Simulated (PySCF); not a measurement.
# TcI₆ (-2): ligand-field states

Aim: compute the ligand-field states of TcI₆ (-2).

Computed with PySCF 2.14.0 and routines of our own; the level stands in each step. Atoms count from 0.

## 1. The system as given

7 atoms, charge -2, states of the metal's open shell are computed; geometry from: model geometry, bond lengths from ionic radii.

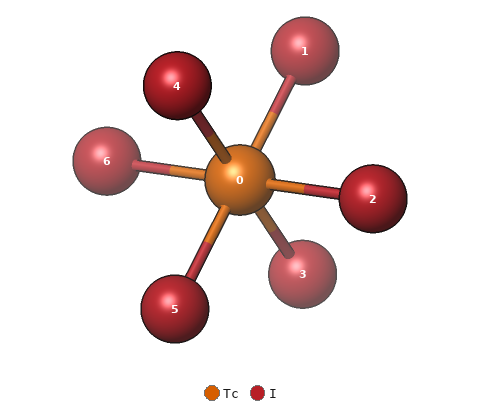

The starting geometry (technetium orange, iodine red); sticks join atoms by distance alone.

## 2. Ligand-field states: state-averaged CASSCF in water

What the job is given:

```
{"job": {"kind": "lf", "basis": {"metal": "x2c-TZVPall", "ligand": "x2c-SVPall"}, "nevpt": true, "solvent": "water"}, "charge": -2, "metal": "Tc", "open_shell": "d3"}
Tc     0.000000     0.000000     0.000000
I      1.912724    -1.104311     1.561733
I      0.000000     2.208623     1.561733
I     -1.912724    -1.104311     1.561733
I      1.912724     1.104311    -1.561733
I     -1.912724     1.104311    -1.561733
I     -0.000000    -2.208623    -1.561733
```

Level: state-averaged CASSCF of the metal d shell, SC-NEVPT2 on the averaged canonical orbitals, state-interaction spin-orbit coupling.

Command:

```sh
$ OMP_NUM_THREADS=1 python lf_run.py task.json out
```

One launch serves the whole session: the jobs run in the order shown.

Output:

```text
basis functions 279, electrons 363, active (3e, 5o)
stage 1: DIIS on the effective Fock matrix, level shift 0.30
cycle   1  E = -46952.9457810090  dE = -4.695e+04  max|g| = 1.473e+00
cycle   2  E = -46954.5904168830  dE = -1.645e+00  max|g| = 7.278e-01
cycle   3  E = -46955.8086416877  dE = -1.218e+00  max|g| = 2.988e-01
cycle   4  E = -46955.7727815745  dE =  3.586e-02  max|g| = 3.156e-01
cycle   5  E = -46955.8344060462  dE = -6.162e-02  max|g| = 1.908e-01
cycle   6  E = -46955.8643165495  dE = -2.991e-02  max|g| = 8.063e-02
cycle   7  E = -46955.8709899153  dE = -6.673e-03  max|g| = 3.852e-02
cycle   8  E = -46955.8726232330  dE = -1.633e-03  max|g| = 2.412e-02
cycle   9  E = -46955.8730473980  dE = -4.242e-04  max|g| = 1.968e-02
cycle  10  E = -46955.8734433417  dE = -3.959e-04  max|g| = 1.029e-02
cycle  11  E = -46955.8733828747  dE =  6.047e-05  max|g| = 1.403e-02
cycle  12  E = -46955.8733942825  dE = -1.141e-05  max|g| = 1.408e-02
cycle  13  E = -46955.8733812491  dE =  1.303e-05  max|g| = 1.460e-02
cycle  14  E = -46955.8733695707  dE =  1.168e-05  max|g| = 1.497e-02
cycle  15  E = -46955.8733964901  dE = -2.692e-05  max|g| = 1.427e-02
cycle  16  E = -46955.8734222160  dE = -2.573e-05  max|g| = 1.353e-02
cycle  17  E = -46955.8734397525  dE = -1.754e-05  max|g| = 1.300e-02
cycle  18  E = -46955.8734498018  dE = -1.005e-05  max|g| = 1.266e-02
cycle  19  E = -46955.8734543824  dE = -4.581e-06  max|g| = 1.233e-02
cycle  20  E = -46955.8734280888  dE =  2.629e-05  max|g| = 1.194e-02
cycle  21  E = -46955.8732674743  dE =  1.606e-04  max|g| = 1.172e-02
cycle  22  E = -46955.8726059918  dE =  6.615e-04  max|g| = 2.234e-02
cycle  23  E = -46955.8700963802  dE =  2.510e-03  max|g| = 4.383e-02
cycle  24  E = -46955.8604487695  dE =  9.648e-03  max|g| = 8.947e-02
stage 2: quasi-Newton rotations from the point of smallest gradient
cycle  26  E = -46955.8734712423  dE = -2.790e-05  max|g| = 1.482e-02
cycle  27  E = -46955.8736460815  dE = -1.748e-04  max|g| = 2.036e-03
cycle  28  E = -46955.8736569414  dE = -1.086e-05  max|g| = 7.018e-04
cycle  29  E = -46955.8736581686  dE = -1.227e-06  max|g| = 2.850e-04
cycle  30  E = -46955.8736582363  dE = -6.774e-08  max|g| = 7.036e-05
cycle  31  E = -46955.8736582425  dE = -6.250e-09  max|g| = 1.438e-05
cycle  32  E = -46955.8736582428  dE = -2.910e-10  max|g| = 4.195e-06
converged average energy = -46955.8736582428

 mult deg   label        CASSCF/cm-1   NEVPT2/cm-1
   4   1   4A2g                0.0           0.0
   2   2   2Eg             12728.5       11554.9
   2   3   2T1g            13279.7       11856.5
   2   3   2T2g            20390.5       18633.7
   4   3   4T2g            22347.7       31890.4
   4   1   4P              27930.7       35716.0
   4   2   4P              27941.6       35755.0
   2   3   2T2g            31252.9       39024.0
   2   1   2A1g            31936.9       40472.3
   2   1   2H              33345.0       41037.8
   2   2   2H              33349.9       41053.1
   2   1   2F              35769.9       42542.6
   2   2   2F              35775.8       42558.0
   2   1   2D              35362.2       42834.5
   2   1   2D              35365.9       42840.5
   2   1   2F              40764.9       45491.0
   2   2   2F              40774.0       45516.9
   2   1   2A2g            42301.0       47259.4
   2   1   2D              52203.6       54817.3
   2   1   2D              52212.2       54827.1
   4   2   4F              50022.6       60465.3
   4   1   4F              50029.8       60473.1
   2   3   2T2g            56952.2       65236.0
   2   1   2H              56792.5       65787.2
   2   2   2H              56785.4       65788.1
   2   1   2F              60821.8       67198.5
   2   2   2F              60815.1       67201.5
   2   1   2D              70333.8       72316.4
   2   2   2D              70319.5       72328.1
   2   1   2D              87635.3       85957.3
   2   1   2D              87641.5       85959.8

spin-orbit levels / cm-1
      0.00  x2  4A2g 1.00
      0.03  x2  4A2g 1.00
  11519.14  x2  2Eg 0.92 2T1g 0.06
  11520.02  x2  2Eg 0.92 2T1g 0.06
  11805.82  x2  2T1g 0.92 2Eg 0.07
  11806.99  x2  2T1g 0.92 2Eg 0.07
  11943.35  x2  2T1g 1.00
  18717.70  x2  2T2g 1.00
  18914.59  x2  2T2g 0.97
  18916.05  x2  2T2g 0.97
  31456.00  x2  4T2g 0.99
  31673.61  x2  4T2g 0.98
  31674.11  x2  4T2g 0.98
  32040.05  x2  4T2g 0.97
  32040.94  x2  4T2g 0.97
  32160.01  x2  4T2g 0.99
  35352.99  x2  4P 0.62 4P 0.35
  35642.91  x2  4P 0.66 4P 0.31
  35665.58  x2  4P 0.93 4P 0.04
  36000.24  x2  4P 0.69 4P 0.29
  36063.36  x2  4P 0.58 4P 0.39
  36085.63  x2  4P 0.94
  38944.87  x2  2T2g 0.98
  39000.20  x2  2T2g 0.95
  39001.93  x2  2T2g 0.95
  40178.38  x2  2H 0.39 2A1g 0.39 2H 0.20
  40852.71  x2  2A1g 0.59 2H 0.26 2H 0.14
  41453.53  x2  2H 0.65 2H 0.33
  41462.99  x2  2H 0.98
  42588.34  x2  2F 0.65 2F 0.30
```

Run time: 6.8 min. Hardware: 1 thread of Arm Neoverse N1, shared host; peak memory 0.67 GiB.

Warnings kept with the result: an active orbital is not mainly the metal shell.

An active orbital is only 58 % metal, under the run's own bar for a metal shell, so levels, ζ, ground spin and magnetism of this run may not be those of the metal's shell and are not read here.

## 3. Ligand-field states: state-averaged CASSCF (polar angle and twist at [50, 60]°) in water

What the job is given:

```
{"job": {"kind": "lf", "basis": {"metal": "x2c-TZVPall", "ligand": "x2c-SVPall"}, "nevpt": true, "solvent": "water", "reuse": true}, "charge": -2, "metal": "Tc", "open_shell": "d3"}
Tc     0.000000     0.000000     0.000000
I      1.794535    -1.036075     1.738740
I      0.000000     2.072150     1.738740
I     -1.794535    -1.036075     1.738740
I      1.794535     1.036075    -1.738740
I     -1.794535     1.036075    -1.738740
I     -0.000000    -2.072150    -1.738740
```

Method: state-averaged CASSCF of the metal d shell, SC-NEVPT2 on the averaged canonical orbitals, state-interaction spin-orbit coupling.

Output:

```text
basis functions 279, electrons 363, active (3e, 5o)
start from the orbitals of the previous structure
stage 1: DIIS on the effective Fock matrix, level shift 0.30
cycle   1  E = -46953.0237586018  dE = -4.695e+04  max|g| = 9.599e+00
cycle   2  E = -46955.5760774020  dE = -2.552e+00  max|g| = 4.138e-01
cycle   3  E = -46955.7938527301  dE = -2.178e-01  max|g| = 1.562e-01
cycle   4  E = -46954.8817168700  dE =  9.121e-01  max|g| = 4.125e-01
cycle   5  E = -46954.8162652694  dE =  6.545e-02  max|g| = 4.979e-01
cycle   6  E = -46954.7489344656  dE =  6.733e-02  max|g| = 5.949e-01
cycle   7  E = -46954.6004316724  dE =  1.485e-01  max|g| = 7.477e-01
cycle   8  E = -46954.3516046755  dE =  2.488e-01  max|g| = 9.204e-01
cycle   9  E = -46954.2241785246  dE =  1.274e-01  max|g| = 1.010e+00
cycle  10  E = -46954.2376436916  dE = -1.347e-02  max|g| = 1.151e+00
cycle  11  E = -46954.3661489437  dE = -1.285e-01  max|g| = 9.891e-01
cycle  12  E = -46954.7727844310  dE = -4.066e-01  max|g| = 7.539e-01
cycle  13  E = -46955.1510580560  dE = -3.783e-01  max|g| = 5.911e-01
cycle  14  E = -46955.4160688814  dE = -2.650e-01  max|g| = 4.601e-01
cycle  15  E = -46955.4954297851  dE = -7.936e-02  max|g| = 3.951e-01
stage 2: quasi-Newton rotations from the point of smallest gradient
cycle  17  E = -46955.8309966510  dE = -3.714e-02  max|g| = 1.438e-01
cycle  18  E = -46955.8392181015  dE = -8.221e-03  max|g| = 7.769e-02
cycle  19  E = -46955.8514679729  dE = -1.225e-02  max|g| = 5.880e-03
cycle  20  E = -46955.8515653208  dE = -9.735e-05  max|g| = 1.447e-03
cycle  21  E = -46955.8515762859  dE = -1.097e-05  max|g| = 5.987e-04
cycle  22  E = -46955.8515772052  dE = -9.194e-07  max|g| = 1.478e-04
cycle  23  E = -46955.8515772890  dE = -8.372e-08  max|g| = 4.476e-05
cycle  24  E = -46955.8515773025  dE = -1.356e-08  max|g| = 1.581e-05
cycle  25  E = -46955.8515773035  dE = -9.532e-10  max|g| = 7.256e-06
converged average energy = -46955.8515773035

 mult deg   label        CASSCF/cm-1   NEVPT2/cm-1
   4   1   4A2g                0.0           0.0
   2   2   2Eg             12771.5       11575.0
   2   2   2Eg             13111.0       11717.1
   2   1   2A2g            13823.6       12239.3
   2   1   2A1g            19921.8       18409.4
   2   2   2Eg             20844.6       18939.2
   4   1   4A1g            22544.0       32585.7
   4   2   4Eg             22485.6       32613.0
   4   1   4A2g            27609.6       36203.2
   4   2   4Eg             28249.9       36515.5
   2   1   2A1g            31481.6       39602.1
   2   2   2Eg             31276.2       39656.7
   2   1   2A1g            32144.3       41212.7
   2   2   2Eg             33449.7       41718.9
   2   1   2A2g            33502.9       41747.8
   2   1   2A2g            35641.3       43090.5
   2   2   2Eg             36060.9       43372.6
   2   2   2Eg             35492.3       43449.8
   2   2   2Eg             40697.1       46039.6
   2   1   2A1g            41069.8       46355.6
   2   1   2A2g            42396.4       47930.5
   2   2   2Eg             52403.0       55552.8
   4   2   4Eg             50173.5       61582.3
   4   1   4A2g            51614.8       61827.6
   2   1   2A1g            57281.8       66275.9
   2   2   2Eg             57741.2       66484.1
   2   2   2Eg             57073.2       66682.0
   2   1   2A2g            57687.0       66921.6
   2   2   2Eg             61333.9       68213.6
   2   1   2A2g            61414.3       68232.8
   2   2   2Eg             70398.2       73133.0
   2   1   2A1g            71393.1       73341.0
   2   2   2Eg             89045.9       87006.5

spin-orbit levels / cm-1
      0.00  x2  4A2g 1.00
     17.18  x2  4A2g 1.00
  11466.79  x2  2Eg 0.74 2Eg 0.25
  11606.69  x2  2Eg 0.97
  11715.36  x2  2Eg 0.74 2Eg 0.25
  11772.81  x2  2Eg 0.96
  12225.91  x2  2A2g 0.96
  18645.24  x2  2A1g 0.96
  19037.01  x2  2Eg 0.97
  19261.49  x2  2Eg 0.98
  32182.05  x2  4Eg 0.67 4A1g 0.32
  32383.45  x2  4A1g 0.73 4Eg 0.24
  32395.83  x2  4Eg 0.93 4A1g 0.05
  32724.28  x2  4Eg 0.74 4A1g 0.22
  32774.75  x2  4A1g 0.52 4Eg 0.46
  32899.16  x2  4Eg 0.89 4A1g 0.09
  36010.64  x2  4A2g 0.54 4Eg 0.43
  36276.28  x2  4A2g 0.76 4Eg 0.20
  36362.30  x2  4Eg 0.87 4A2g 0.10
  36620.11  x2  4Eg 0.65 4A2g 0.33
  36752.89  x2  4Eg 0.77 4A2g 0.19
  36854.40  x2  4Eg 0.97
  39552.96  x2  2A1g 0.66 2Eg 0.31
  39586.93  x2  2Eg 0.65 2A1g 0.30
  39689.98  x2  2Eg 0.95
  40905.98  x2  2Eg 0.42 2A1g 0.36 2A2g 0.19
  41571.62  x2  2A1g 0.61 2Eg 0.29 2A2g 0.08
  42108.39  x2  2A2g 0.71 2Eg 0.27
  42175.84  x2  2Eg 0.98
  43216.27  x2  2A2g 0.88 2Eg 0.06
```

It took 5.3 min on 1 thread of Arm Neoverse N1, shared host; peak memory 0.72 GiB.

Warnings kept with the result: an active orbital is not mainly the metal shell.

An active orbital is only 57 % metal, under the run's own bar for a metal shell, so levels, ζ, ground spin and magnetism of this run may not be those of the metal's shell and are not read here.

[end of part 1 of 3]
